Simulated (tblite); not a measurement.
Geometry relaxation, with input and output: CH₇B₃ (part 1 of 3)

- system: CH₇B₃, SMILES BC(B)B
- method: GFN2-xTB geometry optimisation, gas phase (tblite 0.8.0)

It belongs to a series of runs on one base structure; here: H on C replaced by BH2.

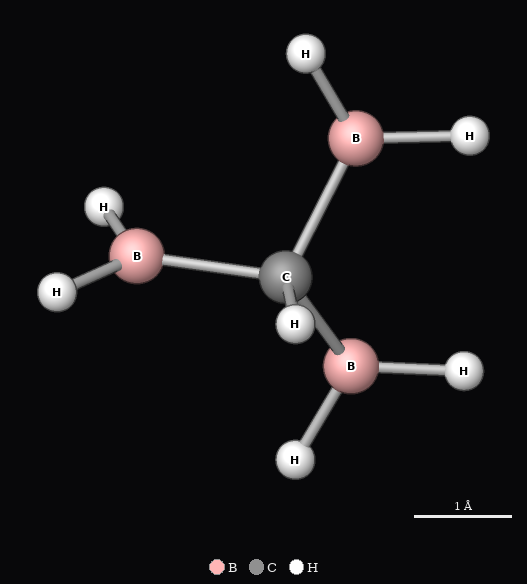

*The input geometry (ball-and-stick view, seen at a tilt).*

Bond lengths as drawn: B–C 1.59 to 1.61 Å, B–H 1.17 to 1.19 Å and C–H 1.11 Å.

Input
```
{"job": {"kind": "relax", "xc": "GFN2-xTB", "basis": "xTB"}, "charge": 0, "multiplicity": 1}
B     -0.766900    -1.316200    -0.012600
C      0.056900     0.007900    -0.333100
B      1.441500    -0.029200     0.491100
B     -0.791300     1.297000     0.063200
H     -1.126700    -1.557800     1.098900
H     -1.057400    -2.058500    -0.888900
H      0.288600     0.045300    -1.412900
H      2.069400    -1.021000     0.504700
H      2.069900     0.966800     0.570300
H     -1.932700     1.334800    -0.242200
H     -0.245900     2.333600     0.135600
```

The first line tells a small driver script what to run in tblite; the rest is the geometry in Å.

Machine: 1 CPU thread, shared host.

Run as:
```bash
OMP_NUM_THREADS=1 python <driver script> task.json out
```

What the program printed
```
step      E/eV     max force
  0    -254.37824    1.763
  1    -254.49816    1.388
  2    -254.69375    0.583
  3    -254.71103    0.354
  4    -254.71607    0.144
  5    -254.71746    0.109
  6    -254.71838    0.061
  7    -254.71871    0.053
  8    -254.71907    0.048
  9    -254.71946    0.070
 10    -254.72011    0.083
 11    -254.72123    0.108
 12    -254.72322    0.180
 13    -254.72649    0.246
 14    -254.73197    0.290
 15    -254.74152    0.361
 16    -254.75701    0.406
 17    -254.77489    0.488
 18    -254.75776    0.623
 19    -254.79343    0.306
 20    -254.80075    0.302
 21    -254.81622    0.282
 22    -254.82165    0.215
 23    -254.83184    0.180
 24    -254.83657    0.179
 25    -254.84570    0.305
 26    -254.85295    0.338
 27    -254.86354    0.302
 28    -254.87620    0.266
 29    -254.88901    0.440
 30    -254.91831    0.669
 31    -254.92678    0.791
 32    -254.97551    0.506
 33    -255.00232    0.512
 34    -255.01680    0.687
 35    -255.03353    0.254
 36    -255.04127    0.280
 37    -255.04713    0.266
 38    -255.05352    0.189
 39    -255.05764    0.160
 40    -255.06013    0.167
 41    -255.06320    0.181
 42    -255.06773    0.224
 43    -255.07411    0.239
 44    -255.08206    0.250
 45    -255.09000    0.289
 46    -255.09531    0.191
 47    -255.09996    0.257
 48    -255.10459    0.211
 49    -255.10966    0.148
 50    -255.11289    0.150
 51    -255.11631    0.139
 52    -255.11806    0.106
 53    -255.11916    0.086
 54    -255.11974    0.074
 55    -255.12022    0.057
 56    -255.12076    0.049
 57    -255.12152    0.065
 58    -255.12237    0.065
 59    -255.12297    0.062
 60    -255.12328    0.051
 61    -255.12350    0.045
 62    -255.12377    0.047
 63    -255.12412    0.050
 64    -255.12440    0.033
 65    -255.12451    0.028
 66    -255.12455    0.025
 67    -255.12460    0.018
 68    -255.12464    0.014
 69    -255.12466    0.008
```

Trajectory as extended XYZ (Å, eV, eV/Å), 70 frames, from step=0 to step=69
```
11
Properties=species:S:1:pos:R:3:forces:R:3 step=0 energy=-254.37824
B    -0.7669   -1.3162   -0.0126   -0.0430   0.0800  -0.2280
C     0.0569    0.0079   -0.3331   -0.2330  -0.5940   1.3450
B     1.4415   -0.0292    0.4911    0.4400   0.2570  -1.6880
B    -0.7913    1.2970    0.0632    0.0510   0.2670  -1.6110
H    -1.1267   -1.5578    1.0989    0.1960   0.1320  -0.4540
H    -1.0574   -2.0585   -0.8889    0.0580   0.1120   0.2930
H     0.2886    0.0453   -1.4129   -0.0050   0.1540   0.5060
H     2.0694   -1.0210    0.5047   -0.2270  -0.1120   0.4510
H     2.0699    0.9668    0.5703   -0.2820  -0.0880   0.4290
H    -1.9327    1.3348   -0.2422    0.0540  -0.1270   0.5040
H    -0.2459    2.3336    0.1356   -0.0100  -0.0810   0.4520
11
Properties=species:S:1:pos:R:3:forces:R:3 step=1 energy=-254.49816
B    -0.7675   -1.3150   -0.0159   -0.0950  -0.0220  -0.0640
C     0.0536   -0.0006   -0.3139   -0.1310  -0.2830   0.6540
B     1.4478   -0.0255    0.4670    0.4190   0.0710  -1.3210
B    -0.7906    1.3008    0.0402    0.1300   0.1700  -1.2780
H    -1.1239   -1.5559    1.0924    0.1480   0.0930  -0.3610
H    -1.0566   -2.0569   -0.8847    0.0300   0.0500   0.1680
H     0.2886    0.0475   -1.4057   -0.0610   0.1230   0.7360
H     2.0661   -1.0226    0.5111   -0.1970  -0.0870   0.3760
H     2.0659    0.9655    0.5764   -0.1900   0.0330   0.3420
H    -1.9319    1.3330   -0.2350   -0.0700  -0.1070   0.3870
H    -0.2460    2.3324    0.1421    0.0170  -0.0410   0.3600
11
Properties=species:S:1:pos:R:3:forces:R:3 step=2 energy=-254.69375
B    -0.7728   -1.3156   -0.0209   -0.0770  -0.1030   0.0940
C     0.0449   -0.0199   -0.2695    0.0250   0.4210  -0.4020
B     1.4731   -0.0199    0.3848    0.3040  -0.1870  -0.2290
B    -0.7834    1.3117   -0.0391    0.1780  -0.0040  -0.2830
H    -1.1147   -1.5501    1.0700   -0.0590  -0.0660   0.1200
H    -1.0545   -2.0534   -0.8736   -0.0560  -0.1430  -0.1770
H     0.2853    0.0551   -1.3631   -0.0660   0.0240   0.5440
H     2.0541   -1.0280    0.5343   -0.0740  -0.0480   0.1180
H     2.0538    0.9666    0.5977   -0.0160   0.1760   0.0630
H    -1.9352    1.3264   -0.2109   -0.2060  -0.0550   0.0910
H    -0.2452    2.3297    0.1644    0.0480  -0.0140   0.0610
11
Properties=species:S:1:pos:R:3:forces:R:3 step=3 energy=-254.71103
B    -0.7748   -1.3171   -0.0207   -0.0120  -0.0240   0.0310
C     0.0436   -0.0171   -0.2666    0.0470   0.2650  -0.2300
B     1.4824   -0.0215    0.3664    0.1710  -0.0740  -0.0350
B    -0.7795    1.3138   -0.0579    0.0270   0.0560  -0.0720
H    -1.1140   -1.5501    1.0680   -0.0850  -0.0860   0.1830
H    -1.0551   -2.0551   -0.8744   -0.0500  -0.1310  -0.1710
H     0.2839    0.0568   -1.3479   -0.0130   0.0170   0.1900
H     2.0508   -1.0297    0.5403   -0.0240  -0.0820   0.0650
H     2.0512    0.9693    0.6025   -0.0040   0.1140  -0.0040
H    -1.9388    1.3243   -0.2050   -0.1030  -0.0440   0.0480
H    -0.2443    2.3289    0.1694    0.0440  -0.0110  -0.0040
11
Properties=species:S:1:pos:R:3:forces:R:3 step=4 energy=-254.71607
B    -0.7755   -1.3176   -0.0205    0.0030   0.0010   0.0030
C     0.0439   -0.0121   -0.2684    0.0360   0.0710  -0.0010
B     1.4884   -0.0228    0.3594    0.0610   0.0120   0.0200
B    -0.7782    1.3158   -0.0656   -0.0540   0.0790   0.0070
H    -1.1153   -1.5517    1.0707   -0.0610  -0.0690   0.1110
H    -1.0561   -2.0579   -0.8776   -0.0220  -0.0650  -0.0930
H     0.2834    0.0578   -1.3404    0.0310   0.0200  -0.0700
H     2.0493   -1.0320    0.5435   -0.0020  -0.0900   0.0440
H     2.0502    0.9720    0.6040    0.0050   0.0630  -0.0290
H    -1.9414    1.3228   -0.2021   -0.0380  -0.0340   0.0340
H    -0.2433    2.3284    0.1710    0.0400   0.0120  -0.0250
11
Properties=species:S:1:pos:R:3:forces:R:3 step=5 energy=-254.71746
B    -0.7756   -1.3178   -0.0203   -0.0030  -0.0060   0.0020
C     0.0447   -0.0095   -0.2693    0.0170  -0.0050   0.0480
B     1.4907   -0.0230    0.3588    0.0260   0.0240   0.0180
B    -0.7789    1.3176   -0.0666   -0.0500   0.0570   0.0130
H    -1.1168   -1.5533    1.0734   -0.0360  -0.0500   0.0380
H    -1.0568   -2.0597   -0.8800   -0.0030  -0.0160  -0.0340
H     0.2838    0.0583   -1.3402    0.0350   0.0220  -0.1010
H     2.0490   -1.0340    0.5448   -0.0060  -0.0670   0.0380
H     2.0502    0.9737    0.6037    0.0110   0.0400  -0.0310
H    -1.9427    1.3219   -0.2010   -0.0250  -0.0270   0.0330
H    -0.2423    2.3285    0.1707    0.0340   0.0280  -0.0250
11
Properties=species:S:1:pos:R:3:forces:R:3 step=6 energy=-254.71838
B    -0.7758   -1.3182   -0.0199   -0.0090  -0.0120   0.0040
C     0.0456   -0.0076   -0.2695   -0.0020  -0.0450   0.0300
B     1.4927   -0.0228    0.3593    0.0020   0.0130   0.0090
B    -0.7803    1.3197   -0.0665   -0.0160   0.0140   0.0080
H    -1.1185   -1.5555    1.0761   -0.0120  -0.0320  -0.0330
H    -1.0572   -2.0612   -0.8824    0.0130   0.0270   0.0190
H     0.2849    0.0591   -1.3422    0.0240   0.0210  -0.0520
H     2.0487   -1.0367    0.5464   -0.0180  -0.0230   0.0330
H     2.0505    0.9759    0.6026    0.0160   0.0180  -0.0300
H    -1.9442    1.3207   -0.1997   -0.0190  -0.0160   0.0350
H    -0.2409    2.3293    0.1698    0.0200   0.0350  -0.0250
11
Properties=species:S:1:pos:R:3:forces:R:3 step=7 energy=-254.71871
B    -0.7760   -1.3185   -0.0197   -0.0050  -0.0070   0.0030
C     0.0460   -0.0075   -0.2693   -0.0070  -0.0350   0.0010
B     1.4935   -0.0226    0.3597   -0.0060   0.0020   0.0050
B    -0.7810    1.3207   -0.0663    0.0060  -0.0070   0.0060
H    -1.1194   -1.5569    1.0765   -0.0060  -0.0260  -0.0460
H    -1.0572   -2.0613   -0.8830    0.0150   0.0330   0.0270
H     0.2856    0.0597   -1.3436    0.0140   0.0180  -0.0050
H     2.0483   -1.0381    0.5476   -0.0230   0.0000   0.0320
H     2.0509    0.9770    0.6017    0.0160   0.0060  -0.0300
H    -1.9452    1.3200   -0.1986   -0.0130  -0.0110   0.0370
H    -0.2401    2.3302    0.1691    0.0090   0.0270  -0.0280
11
Properties=species:S:1:pos:R:3:forces:R:3 step=8 energy=-254.71907
B    -0.7763   -1.3190   -0.0194    0.0040   0.0050  -0.0020
C     0.0462   -0.0081   -0.2692   -0.0060  -0.0060  -0.0240
B     1.4942   -0.0224    0.3602   -0.0140  -0.0080   0.0010
B    -0.7815    1.3216   -0.0660    0.0250  -0.0240   0.0040
H    -1.1205   -1.5589    1.0761   -0.0040  -0.0210  -0.0430
H    -1.0569   -2.0608   -0.8832    0.0110   0.0250   0.0180
H     0.2867    0.0608   -1.3449    0.0030   0.0120   0.0410
H     2.0473   -1.0395    0.5495   -0.0270   0.0230   0.0310
H     2.0517    0.9782    0.6001    0.0140  -0.0090  -0.0320
H    -1.9464    1.3191   -0.1967    0.0020  -0.0050   0.0390
H    -0.2390    2.3316    0.1676   -0.0070   0.0080  -0.0340
11
Properties=species:S:1:pos:R:3:forces:R:3 step=9 energy=-254.71946
B    -0.7765   -1.3193   -0.0193    0.0140   0.0180  -0.0100
C     0.0463   -0.0088   -0.2693   -0.0020   0.0270  -0.0310
B     1.4948   -0.0222    0.3606   -0.0220  -0.0110  -0.0020
B    -0.7817    1.3221   -0.0658    0.0320  -0.0320   0.0040
H    -1.1218   -1.5615    1.0747   -0.0040  -0.0150  -0.0260
H    -1.0563   -2.0598   -0.8830    0.0040   0.0070  -0.0030
H     0.2879    0.0622   -1.3457   -0.0060   0.0060   0.0690
H     2.0457   -1.0406    0.5523   -0.0270   0.0380   0.0320
H     2.0527    0.9794    0.5977    0.0100  -0.0250  -0.0350
H    -1.9476    1.3179   -0.1936    0.0210   0.0000   0.0430
H    -0.2380    2.3333    0.1654   -0.0220  -0.0150  -0.0410
11
Properties=species:S:1:pos:R:3:forces:R:3 step=10 energy=-254.72011
B    -0.7766   -1.3195   -0.0192    0.0240   0.0300  -0.0220
C     0.0464   -0.0096   -0.2696    0.0030   0.0640  -0.0180
B     1.4952   -0.0220    0.3610   -0.0300  -0.0080  -0.0040
B    -0.7815    1.3225   -0.0654    0.0290  -0.0300   0.0050
H    -1.1240   -1.5662    1.0720   -0.0020  -0.0030   0.0020
H    -1.0553   -2.0580   -0.8828   -0.0060  -0.0200  -0.0390
H     0.2900    0.0647   -1.3459   -0.0120  -0.0010   0.0820
H     2.0424   -1.0417    0.5578   -0.0230   0.0500   0.0350
H     2.0547    0.9808    0.5930    0.0050  -0.0440  -0.0390
H    -1.9491    1.3159   -0.1876    0.0490   0.0060   0.0470
H    -0.2368    2.3358    0.1608   -0.0380  -0.0440  -0.0490
11
Properties=species:S:1:pos:R:3:forces:R:3 step=11 energy=-254.72123
B    -0.7762   -1.3193   -0.0197    0.0290   0.0330  -0.0370
C     0.0467   -0.0102   -0.2700    0.0070   0.0940   0.0180
B     1.4953   -0.0216    0.3617   -0.0350   0.0000  -0.0030
B    -0.7808    1.3227   -0.0647    0.0140  -0.0180   0.0080
H    -1.1278   -1.5744    1.0671    0.0040   0.0190   0.0380
H    -1.0536   -2.0551   -0.8831   -0.0160  -0.0530  -0.0900
H     0.2933    0.0691   -1.3450   -0.0170  -0.0100   0.0760
H     2.0363   -1.0428    0.5680   -0.0150   0.0580   0.0390
H     2.0583    0.9823    0.5840    0.0000  -0.0630  -0.0430
H    -1.9507    1.3126   -0.1761    0.0790   0.0130   0.0520
H    -0.2355    2.3394    0.1518   -0.0520  -0.0750  -0.0580
11
Properties=species:S:1:pos:R:3:forces:R:3 step=12 energy=-254.72322
B    -0.7752   -1.3184   -0.0212    0.0200   0.0170  -0.0530
C     0.0472   -0.0098   -0.2698    0.0040   0.1030   0.0740
B     1.4948   -0.0208    0.3628   -0.0310   0.0130   0.0050
B    -0.7792    1.3227   -0.0633   -0.0160   0.0080   0.0150
H    -1.1343   -1.5886    1.0585    0.0230   0.0620   0.0750
H    -1.0507   -2.0507   -0.8853   -0.0230  -0.0870  -0.1560
H     0.2991    0.0768   -1.3421   -0.0200  -0.0180   0.0500
H     2.0249   -1.0435    0.5874   -0.0010   0.0620   0.0470
H     2.0648    0.9837    0.5669   -0.0020  -0.0810  -0.0480
H    -1.9520    1.3068   -0.1542    0.1060   0.0210   0.0570
H    -0.2339    2.3444    0.1344   -0.0600  -0.1000  -0.0660
11
Properties=species:S:1:pos:R:3:forces:R:3 step=13 energy=-254.72649
B    -0.7734   -1.3170   -0.0247   -0.0110  -0.0320  -0.0650
C     0.0477   -0.0079   -0.2681   -0.0120   0.0690   0.1340
B     1.4931   -0.0194    0.3648   -0.0100   0.0250   0.0220
B    -0.7767    1.3225   -0.0607   -0.0600   0.0460   0.0260
H    -1.1442   -1.6100    1.0455    0.0560   0.1260   0.0990
H    -1.0463   -2.0447   -0.8913   -0.0210  -0.1070  -0.2210
H     0.3081    0.0890   -1.3363   -0.0200  -0.0220   0.0090
H     2.0065   -1.0430    0.6194    0.0170   0.0640   0.0560
H     2.0754    0.9842    0.5383    0.0010  -0.0920  -0.0490
H    -1.9521    1.2981   -0.1178    0.1170   0.0330   0.0600
H    -0.2327    2.3509    0.1050   -0.0570  -0.1090  -0.0700
11
Properties=species:S:1:pos:R:3:forces:R:3 step=14 energy=-254.73197
B    -0.7709   -1.3155   -0.0314   -0.0680  -0.1160  -0.0710
C     0.0480   -0.0042   -0.2635   -0.0410  -0.0230   0.1670
B     1.4897   -0.0170    0.3685    0.0380   0.0310   0.0530
B    -0.7735    1.3222   -0.0558   -0.1120   0.0960   0.0420
H    -1.1576   -1.6399    1.0261    0.1070   0.2110   0.0980
H    -1.0396   -2.0369   -0.9045   -0.0050  -0.1000  -0.2720
H     0.3211    0.1073   -1.3259   -0.0210  -0.0210  -0.0360
H     1.9782   -1.0397    0.6701    0.0370   0.0750   0.0680
H     2.0919    0.9824    0.4928    0.0040  -0.1030  -0.0460
H    -1.9494    1.2855   -0.0601    0.1050   0.0510   0.0660
H    -0.2324    2.3586    0.0578   -0.0440  -0.1000  -0.0690
11
Properties=species:S:1:pos:R:3:forces:R:3 step=15 energy=-254.74152
B    -0.7680   -1.3153   -0.0442   -0.1470  -0.2270  -0.0680
C     0.0469    0.0011   -0.2537   -0.0740  -0.1740   0.1350
B     1.4830   -0.0131    0.3763    0.1380   0.0330   0.1030
B    -0.7694    1.3217   -0.0460   -0.1700   0.1720   0.0600
H    -1.1753   -1.6808    0.9960    0.1690   0.3100   0.0730
H    -1.0288   -2.0262   -0.9308    0.0310  -0.0540  -0.2900
H     0.3403    0.1352   -1.3076   -0.0260  -0.0190  -0.0760
H     1.9342   -1.0299    0.7510    0.0560   0.1220   0.0740
H     2.1182    0.9750    0.4198   -0.0150  -0.1480  -0.0300
H    -1.9411    1.2679    0.0321    0.0820   0.0870   0.0770
H    -0.2347    2.3672   -0.0189   -0.0440  -0.1010  -0.0590
11
Properties=species:S:1:pos:R:3:forces:R:3 step=16 energy=-254.75701
B    -0.7662   -1.3183   -0.0635   -0.2030  -0.3040  -0.0780
C     0.0430    0.0059   -0.2385   -0.0870  -0.3510   0.0050
B     1.4726   -0.0080    0.3894    0.2690   0.0530   0.1360
B    -0.7658    1.3205   -0.0304   -0.1800   0.2570   0.0540
H    -1.1895   -1.7179    0.9602    0.1970   0.3510   0.0500
H    -1.0152   -2.0153   -0.9709    0.0790   0.0400  -0.2240
H     0.3602    0.1662   -1.2812   -0.0310  -0.0200  -0.1330
H     1.8827   -1.0076    0.8489    0.0820   0.1550   0.0840
H     2.1493    0.9557    0.3300   -0.0680  -0.2110   0.0230
H    -1.9222    1.2516    0.1448    0.0000   0.1350   0.1050
H    -0.2434    2.3699   -0.1148   -0.0580  -0.1070  -0.0210
11
Properties=species:S:1:pos:R:3:forces:R:3 step=17 energy=-254.77489
B    -0.7679   -1.3255   -0.0820   -0.1470  -0.2240  -0.1350
C     0.0363    0.0058   -0.2246   -0.0730  -0.4630  -0.1350
B     1.4635   -0.0042    0.4024    0.1580   0.0700   0.0440
B    -0.7658    1.3197   -0.0159    0.0200   0.0910  -0.0150
H    -1.1846   -1.7160    0.9421    0.1060   0.2120   0.0820
H    -1.0067   -2.0130   -1.0086    0.1070   0.1440  -0.0430
H     0.3650    0.1784   -1.2588    0.0010   0.0110  -0.2360
H     1.8576   -0.9763    0.9043    0.1480  -0.0870   0.2120
H     2.1644    0.9255    0.2782    0.0050  -0.0070   0.0350
H    -1.8964    1.2519    0.2106   -0.4070   0.1150   0.2060
H    -0.2600    2.3563   -0.1736    0.0820   0.1390  -0.0150
11
Properties=species:S:1:pos:R:3:forces:R:3 step=18 energy=-254.75776
B    -0.7703   -1.3381   -0.1162   -0.1030  -0.1390  -0.0640
C     0.0279    0.0019   -0.2042    0.1130  -0.2410  -0.5070
B     1.4543    0.0057    0.4253    0.4070  -0.0360   0.1300
B    -0.7625    1.3237    0.0086   -0.1860   0.2380  -0.0160
H    -1.2003   -1.7608    0.8918    0.1040   0.1960   0.0150
H    -0.9835   -1.9950   -1.0766    0.1250   0.2140   0.0730
H     0.3936    0.2242   -1.2225   -0.1400  -0.1610  -0.1890
H     1.7838   -0.9386    1.0579    0.1200   0.3970  -0.0370
H     2.2096    0.8896    0.1429   -0.3100  -0.4460   0.3050
H    -1.8720    1.2327    0.3873    0.1270   0.3080   0.0590
H    -0.2752    2.3575   -0.3204   -0.2570  -0.3310   0.2320
11
Properties=species:S:1:pos:R:3:forces:R:3 step=19 energy=-254.79343
B    -0.7723   -1.3348   -0.0950   -0.0570  -0.0760  -0.0340
C     0.0328   -0.0036   -0.2224    0.0430  -0.1240  -0.2020
B     1.4662   -0.0002    0.4105   -0.0930  -0.1410   0.0180
B    -0.7666    1.3246   -0.0093   -0.0370  -0.2160   0.0010
H    -1.1843   -1.7185    0.9338    0.0740   0.1490   0.0310
H    -0.9988   -2.0074   -1.0317    0.0650   0.0850  -0.0420
H     0.3708    0.1887   -1.2539   -0.0480  -0.0470  -0.1650
H     1.8431   -0.9647    0.9477    0.1380   0.0150   0.1770
H     2.1744    0.9119    0.2453    0.0560   0.0640   0.0460
H    -1.8950    1.2518    0.2602   -0.2040   0.1550   0.1680
H    -0.2648    2.3549   -0.2112    0.0630   0.1350   0.0010
11
Properties=species:S:1:pos:R:3:forces:R:3 step=20 energy=-254.80075
B    -0.7739   -1.3383   -0.0999   -0.0100  -0.0060  -0.0200
C     0.0323   -0.0074   -0.2250    0.0360  -0.0690  -0.1820
B     1.4630   -0.0010    0.4175   -0.0760  -0.0470  -0.0770
B    -0.7678    1.3219   -0.0027    0.0490  -0.1480  -0.0690
H    -1.1823   -1.7156    0.9315    0.0510   0.1120   0.0250
H    -0.9954   -2.0047   -1.0405    0.0420   0.0500  -0.0410
H     0.3713    0.1902   -1.2555   -0.0550  -0.0540  -0.1430
H     1.8409   -0.9577    0.9620    0.1350  -0.0380   0.2190
H     2.1784    0.9056    0.2345    0.0100   0.0270   0.0690
H    -1.8937    1.2551    0.2767   -0.1990   0.1370   0.1820
H    -0.2675    2.3543   -0.2245    0.0170   0.0360   0.0370
11
Properties=species:S:1:pos:R:3:forces:R:3 step=21 energy=-254.81622
B    -0.7806   -1.3523   -0.1227    0.1620   0.2300   0.0210
C     0.0296   -0.0228   -0.2324    0.0440   0.1780  -0.1490
B     1.4550   -0.0013    0.4320   -0.0430  -0.1140  -0.1110
B    -0.7692    1.3142    0.0105   -0.0500  -0.0830  -0.0870
H    -1.1731   -1.7027    0.9206   -0.0470  -0.0530  -0.0090
H    -0.9809   -1.9945   -1.0822   -0.0350  -0.0360   0.0300
H     0.3727    0.1980   -1.2554   -0.0620  -0.0960  -0.1710
H     1.8299   -0.9300    1.0355    0.0260   0.0670   0.1530
H     2.1934    0.8774    0.1895   -0.0630  -0.0070   0.1070
H    -1.8912    1.2693    0.3588    0.1520   0.0930   0.0870
H    -0.2803    2.3474   -0.2802   -0.0850  -0.1800   0.1280
```

Timing: the GFN2-xTB geometry optimisation behind this (11 atoms in its input) took 0.17 s of wall time on one thread of Arm Neoverse V2, with a peak memory of 0.18 GiB. The machine was shared, so the time is rough.
